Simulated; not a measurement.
**Nb(100) / 1 layer NaF / Nb(100): current against voltage**

Aim: the current through Nb(100) / 1 layer NaF / Nb(100) against voltage, with the density solved under bias.

Method: plane-wave DFT, PBE+D3(BJ), PAW files; relaxation of a short slab with its lowest layers held; PAW set soft_1, in the first sound run; inputs show where later runs differ.

### 1. The starting structure

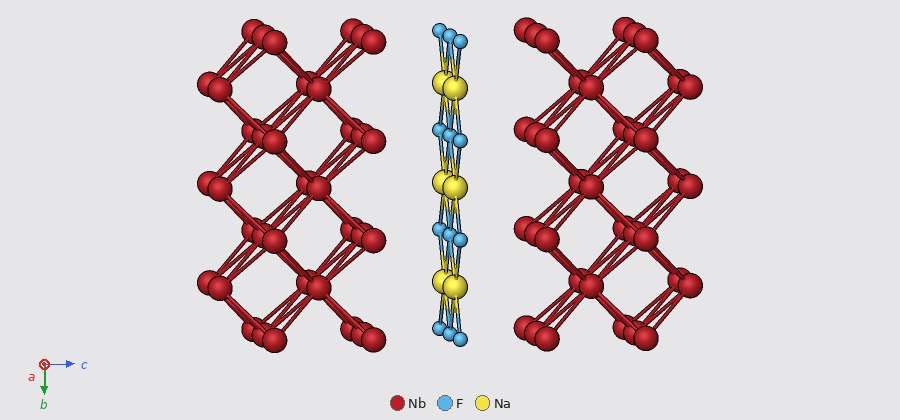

The starting structure, seen from the side, with the c axis across the page (niobium red, fluorine blue, sodium yellow). 2×3×1 cells are drawn. Some periodic images of atoms are drawn too.

The cell holds 10 atoms: 8 Nb, 1 F and 1 Na. Cell: a = 3.306 Å, b = 3.306 Å, c = 30.719 Å, α = 90.0°, β = 90.0°, γ = 90.0°. It derives from NaF and Nb. Vacuum lies along c.

### 2. Relaxation of a short slab

The distances at the junction aren't known in advance. A short slab of four layers a side finds them cheaply; its lowest layers are held. D3(BJ) dispersion is added in case the barrier binds weakly; it also acts between the metal's atoms, where it tends to overbind.

Contents of input.yaml:

```yaml
crystal:
  lattice:
    - [3.3063, 0.0, 0.0]
    - [0.0, 3.3063, 0.0]
    - [0.0, 0.0, 30.7189]
  atoms:
    - { symbol: Nb, position: [0.5, 0.5, 0.1953194939] }
    - { symbol: Nb, position: [0.0, 0.0, 0.2491348974] }
    - { symbol: Nb, position: [0.5, 0.5, 0.302950301] }
    - { symbol: Nb, position: [0.0, 0.0, 0.3567657045] }
    - { symbol: F, position: [0.0, 0.0, 0.4511701265] }
    - { symbol: Na, position: [0.5, 0.5, 0.4511701265] }
    - { symbol: Nb, position: [0.0, 0.0, 0.5455745486] }
    - { symbol: Nb, position: [0.5, 0.5, 0.5993899521] }
    - { symbol: Nb, position: [0.0, 0.0, 0.6532053557] }
    - { symbol: Nb, position: [0.5, 0.5, 0.7070207592] }
kpoints:
  mp_grid: { grid: [8, 8, 1] }
hamiltonian:
  xc: pbe
  dispersion: d3bj
  pseudopotentials: { kind: paw, paw: { folder: soft_1 } }
scf:
  occupations: { method: fermi_dirac, width: 0.1 }
relax:
  f_tol: 0.03
  max_steps: 80
  constraints: [{ sites: [0, 1] }]
output:
  write_potential: true
  write_density: true
  volumetric_format: npy
```

Command:

```bash
$ dft run input.yaml --threads 4 --pin off --max-ram 15360MiB --backend cpu --events-out ev --progress --plain --runs-dir out
```

Numbers of over 12 decimals in the logs are rounded to 6 here.

Output:

```text
Warning: crystal.symmetry: narrowed to the stabiliser of the relax constraints — unitary ops 16 → 8; lowered at sites 0, 1, 8, 9 (the operations that carried what is held of a site onto what its image site leaves free; the constrained walk keeps no symmetry that its constraints do not admit)
Engine: dft, aarch64-unknown-linux-gnu
Pseudopotentials: kind: paw
Pseudopotential: Nb, paw, valence charge 13, recommended cutoff 420 eV (normal), soft_1/Nb.paw
Pseudopotential: F, paw, valence charge 7, recommended cutoff 420 eV (normal), soft_1/F.paw
Pseudopotential: Na, paw, valence charge 9, recommended cutoff 420 eV (normal), soft_1/Na.paw
Functional definition: PBE
  parameter kappa = 0.804
  parameter beta = 0.066725
  exchange = pbe_x(kappa = kappa, mu = beta*pi^2/3)
  correlation = pbe_c(beta = beta)
Crystal: 10 atoms, lattice volume = 335.807 Å³
Basis set: ecut = 420 eV, 6623 PW (Γ), exchange–correlation on 48×48×432 points (8 copies of the dense FFT grid, shifted against one another)
Bands: 72, of which v1, the nominal top of the filled ones, is band 60 counted from 1 (59 counted from 0)
Symmetry: 8 space group operations
k-points: 15 of 64
Non-local potential: Nb, projectors of the file, l = 0: 3, l = 1: 2, l = 2: 2, l = 3: 1
Non-local potential: F, projectors of the file, l = 0: 2, l = 1: 2, l = 2: 1
Non-local potential: Na, projectors of the file, l = 0: 3, l = 1: 2, l = 2: 1
PAW form: soft (Blöchl's): semilocal exchange-correlation on the pseudo side does not see the compensation charge
PAW one-centre angular grid: Nb, 590 points (default); XC on 64 Gauss nodes
PAW one-centre angular grid: F, 110 points (default); XC on 64 Gauss nodes
PAW one-centre angular grid: Na, 110 points (default); XC on 64 Gauss nodes
Initial density: superposition of atomic densities (neutral atoms: chi_scale 0, normalization atom)
Initial wavefunctions: pseudopotential atomic-orbital guess
Functional: x = pbe(κ = 0.804, μ = 0.219515), c = pbe(β = 0.066725)
SCF iter   1: F=—  HF=-38724.265571 eV  |F-HF|=—  |Δ(HF+E_count)|=         —  Δρ=7.50e-2  dr2=8.89e1  ethr=3.10e-3  ⟨swp⟩=8.7  Hψ=4736  notcnv=0
preconditioner: auto → LDOS  [metal: Δε(μ)=0.009 eV  Ē_g=4.429 eV  σ=0.100 eV  W_gap=0.02  n_scr=74 (ndim 8)  ℏωp=13.7 eV  f_vac=0.367  D(μ)=9.80/eV (n_scr^D=74)  β→1.0]
SCF iter   2: F=—  HF=-38719.330240 eV  |F-HF|=—  |Δ(HF+E_count)|=    4.94e0  Δρ=7.35e-2  dr2=2.06e2  ethr=3.10e-3  ⟨swp⟩=7.5  Hψ=3644  notcnv=0  recentre
SCF iter   3: F=—  HF=-38714.932957 eV  |F-HF|=—  |Δ(HF+E_count)|=    4.40e0  Δρ=2.91e-2  dr2=1.82e1  ethr=3.10e-3  ⟨swp⟩=5.8  Hψ=3165  notcnv=0  defer=3
SCF iter   4: F=—  HF=-38713.753454 eV  |F-HF|=—  |Δ(HF+E_count)|=    1.18e0  Δρ=7.57e-3  dr2=8.08e-1  ethr=3.10e-3  ⟨swp⟩=3.9  Hψ=1879  notcnv=0
SCF iter   5: F=—  HF=-38713.706204 eV  |F-HF|=—  |Δ(HF+E_count)|=   4.72e-2  Δρ=2.53e-3  dr2=2.27e-1  ethr=6.73e-4  ⟨swp⟩=2.1  Hψ=1680  notcnv=0
SCF iter   6: F=—  HF=-38713.700156 eV  |F-HF|=—  |Δ(HF+E_count)|=   6.05e-3  Δρ=5.75e-4  dr2=4.13e-3  ethr=1.89e-4  ⟨swp⟩=1.2  Hψ=1171  notcnv=0
SCF iter   7: F=—  HF=-38713.700502 eV  |F-HF|=—  |Δ(HF+E_count)|=   3.46e-4  Δρ=2.94e-4  dr2=2.22e-3  ethr=3.44e-6  ⟨swp⟩=2.7  Hψ=1898  notcnv=0
SCF iter   8: F=—  HF=-38713.700485 eV  |F-HF|=—  |Δ(HF+E_count)|=   1.62e-5  Δρ=1.49e-4  dr2=6.56e-4  ethr=1.85e-6  ⟨swp⟩=1.0  Hψ=1080  notcnv=0
SCF iter   9: F=—  HF=-38713.700480 eV  |F-HF|=—  |Δ(HF+E_count)|=   5.56e-6  Δρ=4.59e-5  dr2=6.66e-5  ethr=5.46e-7  ⟨swp⟩=1.3  Hψ=1084  notcnv=0
SCF iter  10: F=-38713.700481 eV  HF=-38713.700481 eV  |F-HF|=6.58e-7  |Δ(HF+E_count)|=   1.31e-6  Δρ=6.65e-6  dr2=8.69e-7  ethr=1.87e-8  ⟨swp⟩=13.3  Hψ=10275  notcnv=0
SCF 1 converged in 10 iterations: F = -38713.700481 eV  dr2 = 8.69e-7
  Residual-converged pass: ⟨swp⟩=1.1  Hψ=1141  notcnv=0  max |occ|·‖R‖ = 7.0e-9 eV (tolerance 1.0e-8 eV)  dr2=8.69e-7  dr2_onsite=4.04e-9  max |Δocc| = 5.6e-10
  greatest PAW one-centre occupation: 0.999 electrons in one spin orbital (limit 2), on the Na atom at site 5 (counted from 0), in its partial waves of l = 0
relax step   1: F+E_penalty+E_count = -38713.70048050 eV  Δ(F+E_penalty+E_count) = +0.000e0 eV  max|allowed force component| = 8.846e-1 eV/Å  Δτ_max = 0.0000 Å  (10 SCF iters, dr2 threshold 2.25e-5 eV, accepted)
Initial density: handed on by an earlier stage of this run
Initial wavefunctions: those handed on with the density
iter 1 solved again at ethr=2.65e-3 eV; its pass at ethr=3.10e-3 eV (dr2=3.18e0 eV) is discarded
SCF iter   1: F=—  HF=-38713.951773 eV  |F-HF|=—  |Δ(HF+E_count)|=         —  Δρ=1.15e-2  dr2=3.27e0  ethr=2.65e-3  ⟨swp⟩=1.0  Hψ=3504  notcnv=0
preconditioner: auto → LDOS  [metal: Δε(μ)=0.006 eV  Ē_g=3.423 eV  σ=0.100 eV  W_gap=0.01  n_scr=74 (ndim 8)  ℏωp=13.7 eV  f_vac=0.374  D(μ)=13.90/eV (n_scr^D=122)  β→1.0]
SCF iter   2: F=—  HF=-38713.858929 eV  |F-HF|=—  |Δ(HF+E_count)|=   9.28e-2  Δρ=4.44e-3  dr2=1.20e-1  ethr=2.65e-3  ⟨swp⟩=2.4  Hψ=1506  notcnv=0
SCF iter   3: F=—  HF=-38713.849414 eV  |F-HF|=—  |Δ(HF+E_count)|=   9.51e-3  Δρ=1.65e-3  dr2=3.66e-2  ethr=9.96e-5  ⟨swp⟩=2.1  Hψ=2054  notcnv=0
SCF iter   4: F=—  HF=-38713.847774 eV  |F-HF|=—  |Δ(HF+E_count)|=   1.64e-3  Δρ=4.86e-4  dr2=2.75e-3  ethr=3.05e-5  ⟨swp⟩=1.9  Hψ=1296  notcnv=0
SCF iter   5: F=—  HF=-38713.847666 eV  |F-HF|=—  |Δ(HF+E_count)|=   1.08e-4  Δρ=1.17e-4  dr2=2.91e-4  ethr=2.29e-6  ⟨swp⟩=2.1  Hψ=1480  notcnv=0
SCF iter   6: F=-38713.847668 eV  HF=-38713.847671 eV  |F-HF|=3.65e-6  |Δ(HF+E_count)|=   5.16e-6  Δρ=3.58e-5  dr2=1.27e-5  ethr=4.08e-8  ⟨swp⟩=11.8  Hψ=10488  notcnv=0
SCF 2 converged in 6 iterations: F = -38713.847668 eV  dr2 = 1.27e-5
relax step   2: F+E_penalty+E_count = -38713.84766774 eV  Δ(F+E_penalty+E_count) = -1.472e-1 eV  max|allowed force component| = 2.048e-1 eV/Å  Δτ_max = 0.1980 Å  (6 SCF iters, dr2 threshold 4.89e-5 eV, accepted)
SCF iter   1: F=—  HF=-38714.265758 eV  |F-HF|=—  |Δ(HF+E_count)|=         —  Δρ=2.03e-2  dr2=1.51e1  ethr=3.10e-3  ⟨swp⟩=5.3  Hψ=2792  notcnv=0
preconditioner: auto → LDOS  [metal: Δε(μ)=0.008 eV  Ē_g=3.435 eV  σ=0.100 eV  W_gap=0.02  n_scr=74 (ndim 8)  ℏωp=13.7 eV  f_vac=0.383  D(μ)=13.97/eV (n_scr^D=122)  β→1.0]
SCF iter   2: F=—  HF=-38713.977865 eV  |F-HF|=—  |Δ(HF+E_count)|=   2.88e-1  Δρ=6.68e-3  dr2=1.59e0  ethr=3.10e-3  ⟨swp⟩=2.0  Hψ=1311  notcnv=0
SCF iter   3: F=—  HF=-38713.958066 eV  |F-HF|=—  |Δ(HF+E_count)|=   1.98e-2  Δρ=3.16e-3  dr2=3.94e-2  ethr=1.32e-3  ⟨swp⟩=2.1  Hψ=1195  notcnv=0
SCF iter   4: F=—  HF=-38713.950863 eV  |F-HF|=—  |Δ(HF+E_count)|=   7.20e-3  Δρ=1.42e-3  dr2=1.41e-2  ethr=3.29e-5  ⟨swp⟩=2.4  Hψ=2081  notcnv=0
[...]
[... from here on, the SCF cycles and remarks between the steps are left out ...]
relax step   4: F+E_penalty+E_count = -38714.06832469 eV  Δ(F+E_penalty+E_count) = -1.197e-1 eV  max|allowed force component| = 3.788e-1 eV/Å  Δτ_max = 0.1951 Å  (8 SCF iters, dr2 threshold 2.27e-6 eV, accepted)
relax step   5: F+E_penalty+E_count = -38714.19405874 eV  Δ(F+E_penalty+E_count) = -1.257e-1 eV  max|allowed force component| = 4.841e-1 eV/Å  Δτ_max = 0.1929 Å  (6 SCF iters, dr2 threshold 1.00e-4 eV, accepted)
relax step   6: F+E_penalty+E_count = -38714.33597880 eV  Δ(F+E_penalty+E_count) = -1.419e-1 eV  max|allowed force component| = 3.867e-1 eV/Å  Δτ_max = 0.1949 Å  (6 SCF iters, dr2 threshold 1.00e-4 eV, accepted)
relax step   7: F+E_penalty+E_count = -38714.35627447 eV  Δ(F+E_penalty+E_count) = -2.030e-2 eV  max|allowed force component| = 3.849e-1 eV/Å  Δτ_max = 0.1905 Å  (6 SCF iters, dr2 threshold 9.55e-5 eV, accepted)
relax step   8: F+E_penalty+E_count = -38714.36818804 eV  Δ(F+E_penalty+E_count) = -1.191e-2 eV  max|allowed force component| = 4.325e-2 eV/Å  Δτ_max = 0.1334 Å  (6 SCF iters, dr2 threshold 9.45e-5 eV, accepted)
relax step   9: F+E_penalty+E_count = -38714.36819715 eV  Δ(F+E_penalty+E_count) = -9.109e-6 eV  max|allowed force component| = 4.340e-2 eV/Å  Δτ_max = 0.0000 Å  (4 SCF iters, accepted)
relax step  10: F+E_penalty+E_count = -38714.37215107 eV  Δ(F+E_penalty+E_count) = -3.954e-3 eV  max|allowed force component| = 2.695e-2 eV/Å  Δτ_max = 0.0965 Å  (9 SCF iters, accepted)
relax step  11: F+E_penalty+E_count = -38714.37777178 eV  Δ(F+E_penalty+E_count) = -5.621e-3 eV  max|allowed force component| = 1.428e-1 eV/Å  Δτ_max = 0.1299 Å  (9 SCF iters, accepted)
relax step  12: F+E_penalty+E_count = -38714.39151984 eV  Δ(F+E_penalty+E_count) = -1.375e-2 eV  max|allowed force component| = 2.810e-1 eV/Å  Δτ_max = 0.1900 Å  (8 SCF iters, dr2 threshold 7.86e-6 eV, accepted)
relax step  13: F+E_penalty+E_count = -38714.41414475 eV  Δ(F+E_penalty+E_count) = -2.262e-2 eV  max|allowed force component| = 3.212e-1 eV/Å  Δτ_max = 0.1950 Å  (6 SCF iters, dr2 threshold 7.90e-5 eV, accepted)
relax step  14: F+E_penalty+E_count = -38714.42374657 eV  Δ(F+E_penalty+E_count) = -9.602e-3 eV  max|allowed force component| = 2.725e-1 eV/Å  Δτ_max = 0.1945 Å  (6 SCF iters, dr2 threshold 1.00e-4 eV, accepted)
relax step  15: F+E_penalty+E_count = -38714.41936466 eV  Δ(F+E_penalty+E_count) = +4.382e-3 eV  max|allowed force component| = 3.574e-1 eV/Å  Δτ_max = 0.0610 Å  (5 SCF iters, dr2 threshold 5.34e-5 eV, rejected (line search))
relax step  16: F+E_penalty+E_count = -38714.43145827 eV  Δ(F+E_penalty+E_count) = -7.712e-3 eV  max|allowed force component| = 4.746e-2 eV/Å  Δτ_max = 0.0298 Å  (8 SCF iters, accepted)
SCF iter   1: F=—  HF=-38714.432671 eV  |F-HF|=—  |Δ(HF+E_count)|=         —  Δρ=1.01e-3  dr2=2.58e-2  ethr=4.23e-4  ⟨swp⟩=2.0  Hψ=1465  notcnv=0
preconditioner: auto → LDOS  [metal: Δε(μ)=0.018 eV  Ē_g=3.786 eV  σ=0.100 eV  W_gap=0.05  n_scr=74 (ndim 8)  ℏωp=13.7 eV  f_vac=0.424  D(μ)=13.78/eV (n_scr^D=122)  β→1.0]
SCF iter   2: F=—  HF=-38714.432009 eV  |F-HF|=—  |Δ(HF+E_count)|=   6.62e-4  Δρ=3.82e-4  dr2=2.68e-3  ethr=2.15e-5  ⟨swp⟩=2.0  Hψ=1260  notcnv=0
SCF iter   3: F=—  HF=-38714.431995 eV  |F-HF|=—  |Δ(HF+E_count)|=   1.38e-5  Δρ=1.79e-4  dr2=1.76e-4  ethr=2.23e-6  ⟨swp⟩=2.0  Hψ=1312  notcnv=0
SCF iter   4: F=—  HF=-38714.431975 eV  |F-HF|=—  |Δ(HF+E_count)|=   2.00e-5  Δρ=3.93e-5  dr2=2.12e-5  ethr=1.47e-7  ⟨swp⟩=2.1  Hψ=1709  notcnv=0
SCF iter   5: F=—  HF=-38714.432194 eV  |F-HF|=—  |Δ(HF+E_count)|=   2.19e-4  Δρ=1.29e-5  dr2=1.77e-6  ethr=1.77e-8  ⟨swp⟩=2.3  Hψ=1879  notcnv=0
SCF iter   6: F=—  HF=-38714.432194 eV  |F-HF|=—  |Δ(HF+E_count)|=   1.03e-7  Δρ=3.92e-6  dr2=1.43e-7  ethr=1.48e-9  ⟨swp⟩=2.0  Hψ=1448  notcnv=0
SCF iter   7: F=-38714.432194 eV  HF=-38714.432194 eV  |F-HF|=1.14e-8  |Δ(HF+E_count)|=   3.18e-8  Δρ=1.40e-6  dr2=2.55e-8  ethr=8.33e-11  ⟨swp⟩=10.0  Hψ=7745  notcnv=0
SCF 17 converged in 7 iterations: F = -38714.432194 eV  dr2 = 2.55e-8
relax step  17: F+E_penalty+E_count = -38714.43219437 eV  Δ(F+E_penalty+E_count) = -7.361e-4 eV  max|allowed force component| = 1.989e-3 eV/Å  Δτ_max = 0.0159 Å  (7 SCF iters, accepted)
NSCF: frozen V_eff on 15 k-points
the band table was solved once a step of the walk had ended and its energy, with any forces and stress, was formed, with the checks that follow a solve (4834 applications of the Hamiltonian). They found nothing against the state; the energy, forces and stress were not computed again (output.eigenvalues in the input reference)
WARN: The output density's exchange-correlation potential varies sharply where the density is thin. Do not read a vacuum level from v_tot or v_xc, or from such a field of the output density. On a cell that repeats whose density bears no net charge and no dipole along the vacuum's axis use v_es (v_loc + v_h of the components); under efield.dipole_correction with no amplitude use v_es + v_field, which holds any externa [...]
SCF converged after 7 iterations
Free energy (F): -38714.432194 eV
Harris-Foulkes:  -38714.432194 eV  (|F-HF|=1.14e-8)
Internal energy: -38713.983141 eV  (E = F + TS)
E sigma→0 (E₀):  -38714.207668 eV
Entropy (-TS):   -0.449053 eV (-44.905 meV/atom)
Fermi energy:    6.603373 eV
--- Per-component energies (eV) ---
  E_band       = -1978.701105
  E_kinetic    = 3292.286873
  E_local      = -145239.674170  (includes V_loc(G=0)·N_el)
  E_nonlocal   = 1130.549328
  E_hartree    = 70849.398064
  E_xc         = -1435.334118
  E_vxc        = -1745.372553  (∫ρ·V_xc dr)
  E_paw        = -25157.119219  (= ΣΔE_a)
  E_vpaw       = -1115.247447  (= ΣTr[D̂ρ^β])
  E_aug_tail   = 0.001152  (compensation charges beyond the density's cutoff)
  E_ewald      = 57850.783307
  E_disp       = -4.874358  (pairwise vdW)
  E_smearing   = -0.449053  (= −TS)
  E_closure    = -0.000000  (closes the sum)
  Σ components = -38714.432194   (vs F -38714.432194, Δ=0.00e0)
--- Forces (eV/Å), atoms counted from 1 ---
  atom   1  Nb    -0.00000000     0.00000000     0.81184239
  atom   2  Nb     0.00000000     0.00000000    -0.81123688
  atom   3  Nb    -0.00000000     0.00000000     0.00012491
  atom   4  Nb    -0.00000000     0.00000000    -0.00075862
  atom   5  F      0.00000000     0.00000000     0.00198946
  atom   6  Na     0.00000000     0.00000000    -0.00036022
  atom   7  Nb     0.00000000     0.00000000    -0.00066194
  atom   8  Nb     0.00000000     0.00000000    -0.00151428
  atom   9  Nb    -0.00000000     0.00000000    -0.00085336
  atom  10  Nb     0.00000000     0.00000000     0.00153297
  max |Σ_I F_I| component: 1.04e-4 eV/Å
--- Band table (eV; the first three rows and the last of 15) ---
  k-point 0: bands = [... 56 lower, 6.7318, 6.7418, 6.7418, 6.7763, 6.8523, 6.8523, 6.9475, 6.9475, ... 8 higher]
  k-point 1: bands = [... 56 lower, 6.2865, 6.4703, 6.4985, 6.6301, 6.9463, 7.0206, 7.1003, 7.1221, ... 8 higher]
  k-point 2: bands = [... 56 lower, 5.8525, 5.9376, 6.3481, 6.4927, 6.7314, 6.8613, 6.9314, 7.0786, ... 8 higher]
  k-point 14: bands = [... 56 lower, 6.0380, 6.0380, 6.1715, 6.1715, 8.2353, 8.2353, 8.4317, 8.4317, ... 8 higher]
--- Relaxed structure (17 steps of the walk, 16 accepted, 0 SCFs on fresh bases) ---
  F+E_penalty+E_count = -38714.43219437 eV   max|allowed force component| = 1.989e-3 eV/Å
  atoms:
    - { symbol: Nb, position: [0.500000, 0.500000, 0.195319] }
    - { symbol: Nb, position: [0.0, 0.0, 0.249135] }
    - { symbol: Nb, position: [0.500000, 0.500000, 0.302042] }
    - { symbol: Nb, position: [0, 0.0, 0.349974] }
    - { symbol: F, position: [0, 0.0, 0.427427] }
    - { symbol: Na, position: [0.500000, 0.500000, 0.426861] }
    - { symbol: Nb, position: [0, 0.0, 0.503660] }
    - { symbol: Nb, position: [0.500000, 0.500000, 0.550912] }
    - { symbol: Nb, position: [0, 0.0, 0.605379] }
    - { symbol: Nb, position: [0.500000, 0.500000, 0.652913] }
```

The job ended after 2.6 min (4 threads of Arm Neoverse V1, shared host; peak memory 0.94 GiB).

The steps of the relaxation:

```csv
step,energy less that of the first step (eV),largest force component (eV/Å)
1,0.0000,0.8846
2,-0.1472,0.2048
3,-0.2481,0.1906
4,-0.3678,0.3788
5,-0.4936,0.4841
6,-0.6355,0.3867
7,-0.6558,0.3849
8,-0.6677,0.0433
9,-0.6677,0.0434
10,-0.6717,0.0270
11,-0.6773,0.1428
12,-0.6910,0.2810
13,-0.7137,0.3212
14,-0.7233,0.2725
15,-0.7189,0.3574
16,-0.7310,0.0475
17,-0.7317,0.0020
```

Relaxation step 15 was tried and not accepted.

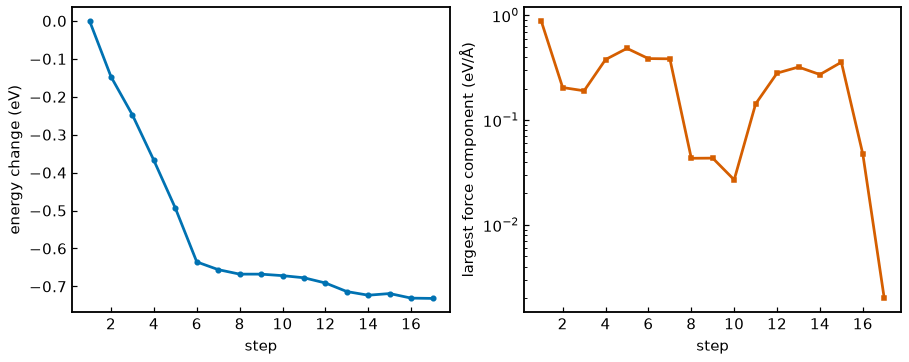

Energy and largest force along the relaxation.

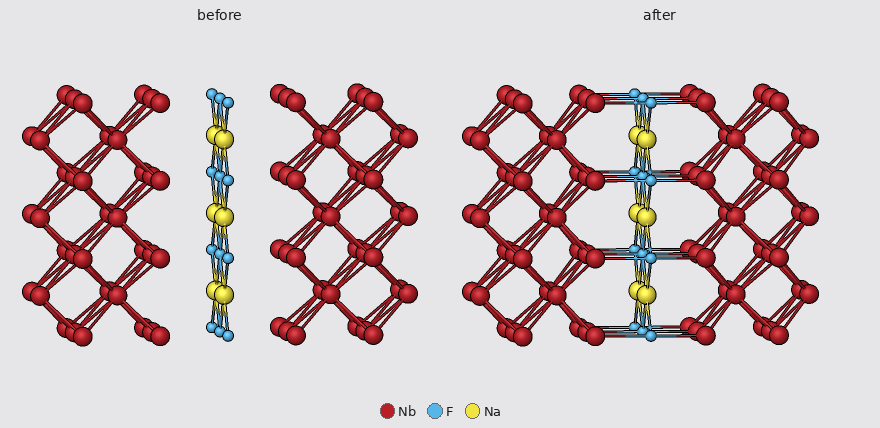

The structure before and after the relaxation, drawn at the same scale.

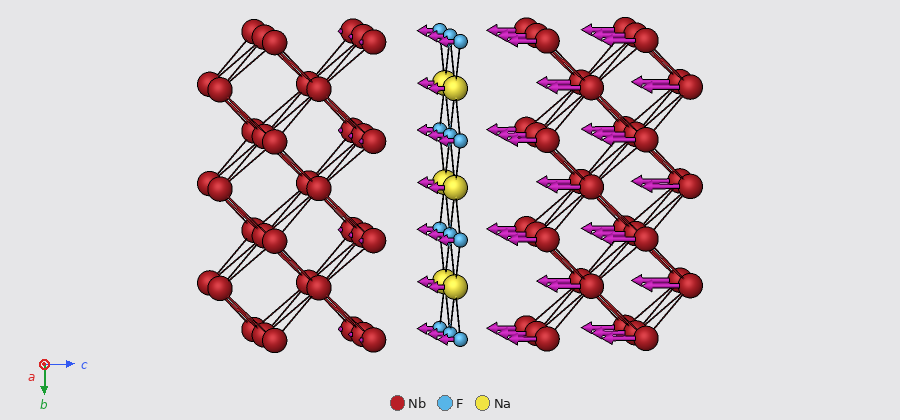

Displacements in the relaxation, scaled; the longest in the cell stands for 1.66 Å. 2×3×1 cells are drawn. Some periodic images of atoms are drawn too.

The atoms that moved most (Å):

```csv
atom,dx,dy,dz,length
Nb10,0.000,0.000,-1.662,1.662
Nb8,0.000,0.000,-1.489,1.489
Nb9,0.000,0.000,-1.469,1.469
Nb7,0.000,0.000,-1.288,1.288
Na6,0.000,0.000,-0.747,0.747
F5,0.000,0.000,-0.729,0.729
Nb4,0.000,0.000,-0.209,0.209
Nb3,0.000,0.000,-0.028,0.028
```

Numbers from this step:

| Quantity | Value |
| --- | --- |
| free energy | -38714.4322 eV |
| energy at zero smearing | -38714.2077 eV |
| Fermi energy | 6.603 eV |

One spacing between layers goes from 2.90 Å at the start to 2.34 Å. The largest force component on a free atom ends at 0.0020 eV/Å, under the tolerance of 0.03, after 17 steps.

[end of part 1 of 2]

[Logs are printed without paths, hosts, clocks, repeated set-up lines and the standing remarks that a program may print on its own settings, such as how far it seeks lower states.]

[Hosts, paths, dates, database ids (printed as entryN), source tags and the programs' standing remarks are cut or masked in the printed files.]
